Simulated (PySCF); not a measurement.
**AlIn (triplet): density, localisation and related maps**

```xyz
2

Al    0.0000    0.0000   -2.3283
In    0.0000    0.0000    0.5467
```

Method: PBE0/x2c-SVPall, spin-free X2C-1e, Gaussian nucleus, at a bond length of 2.875 Å in PySCF 2.14.0.

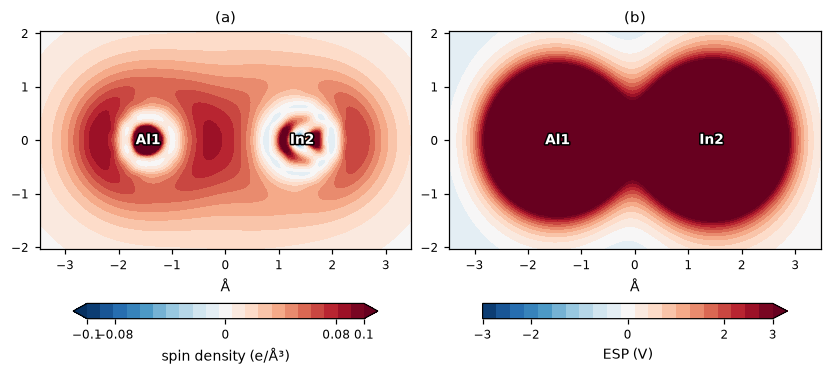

Figure 1. (a) spin density; (b) molecular electrostatic potential on a plane that holds the molecular axis.

**Interpret the plot.**

Atoms in the plane: Al and In. The unpaired spin (2 electrons) lies mostly on Al1 (about 1.1) and In2 (about 0.9), in electrons by Hirshfeld's partition. In this plane, outside the dense part of the molecule, the potential is most negative (−0.3 V) near Al1.

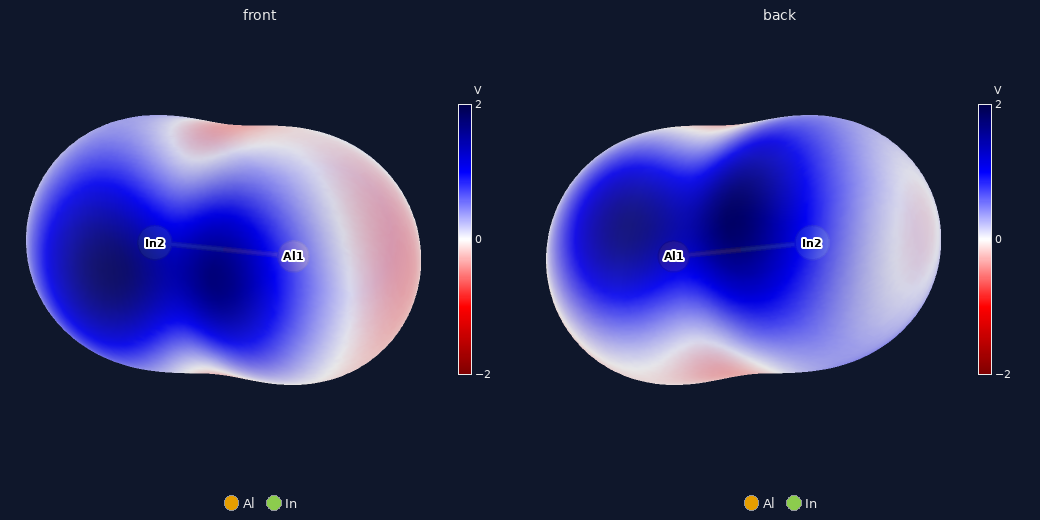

Figure 2. The electrostatic potential painted on the density surface at 0.002 e/bohr³, seen from the front and from behind; red is negative and blue positive.

**Describe the electrostatic potential map.**

The most negative region (about −0.3 V, or −7 kcal/mol for a unit charge) lies over Al1, the most positive (about +1.9 V, or +44 kcal/mol for a unit charge) over In2.
